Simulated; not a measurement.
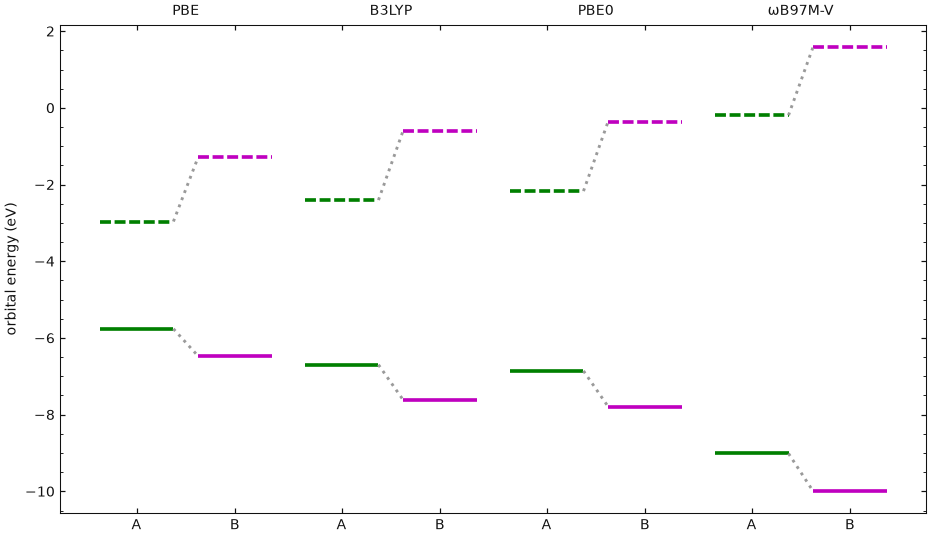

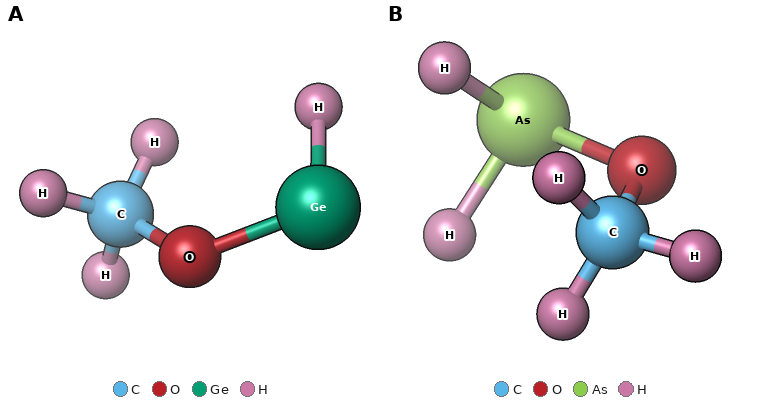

One change: A, CH₄GeO (SMILES C[O][GeH]), becomes B, CH₅AsO (SMILES CO[AsH2]). GeH on O is replaced by AsH₂. HOMO (solid) and LUMO (dashed) computed in def2-TZVPP at PBE0-D4/def2-TZVP geometries, both minima by their frequencies, gas phase. Empty levels above zero depend strongly on the basis.

Q: What does the change do to HOMO and LUMO?

A: PBE: the HOMO falls by 0.71 eV, the LUMO rises by 1.67 eV, and the separation goes from 2.80 to 5.18 eV. B3LYP: the HOMO falls by 0.91 eV, the LUMO rises by 1.80 eV, and the separation goes from 4.29 to 7.01 eV. PBE0: the HOMO falls by 0.93 eV, the LUMO rises by 1.81 eV, and the separation goes from 4.69 to 7.43 eV. ωB97M-V: the HOMO falls by 0.98 eV, the LUMO rises by 1.78 eV, and the separation goes from 8.82 to 11.59 eV.

Q: Do the functionals agree on the effect?

A: They agree on the direction for both levels; the HOMO shift lies between −0.98 and −0.71 eV and the LUMO shift between 1.67 and 1.81 eV, while the separations themselves differ by up to 6.4 eV between functionals.
